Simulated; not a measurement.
# Electron transmission: Al chain with two N atoms in line

The transmission of an Al chain with two N atoms in line, at zero bias (PBE). The grey steps count the channels that the perfect lead has open at each energy, the most that could pass. Both spins are treated alike.

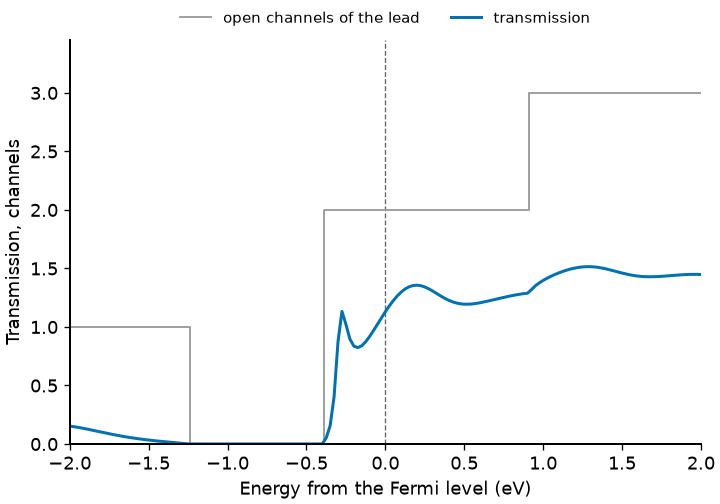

At the Fermi level the lead offers two channels for each spin, of which 1.13 get through. That makes a conductance of 1.13 G₀ (G₀ = 2e²/h). The leads are straight, evenly spaced chains, which a free chain of such atoms needn't be. Between the leads the chain isn't straight: an atom stands 0.9 Å off the axis.

Values given without a source come from calculations.

The run (SCF and transmission, PBE, Al7N, 16 atoms, k-mesh 1×1×2, cutoff 420 eV) took 43 s on 4 threads of Intel Xeon Platinum 8375C at 2.90GHz (Ice Lake), shared host.
